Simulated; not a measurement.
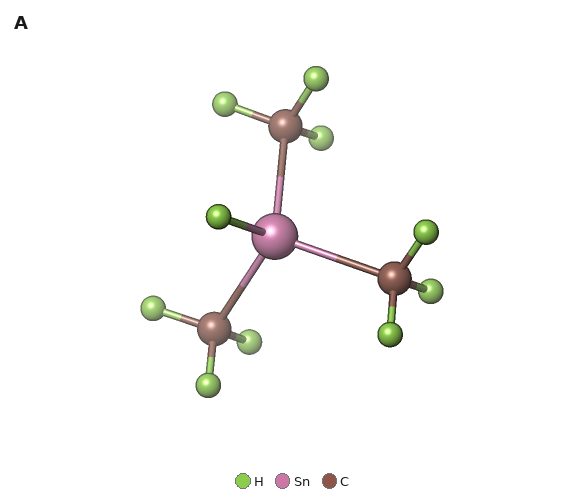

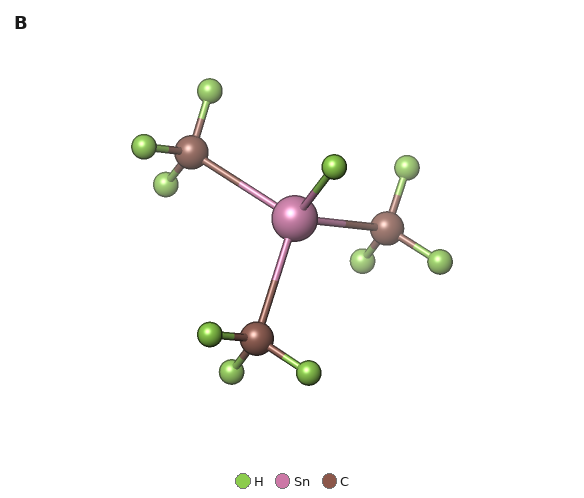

Depth is shown by fading: the farther an atom, the more it takes the colour of the background. The geometry was computed by an optimisation with PBE0-D4/def2-TZVP.

Are A and B the same structure? If not, how do they differ?

Answer. Yes. They are the same structure, C3H10Sn, seen from two directions. With point group C3v it is achiral, so its mirror image would be the same too.

Time and hardware: the PBE0-D4/def2-TZVP relaxation behind this took 5.5 s of wall time on one NVIDIA H100 GPU, with 11 threads of AMD EPYC 7R13. Shared host; development build.
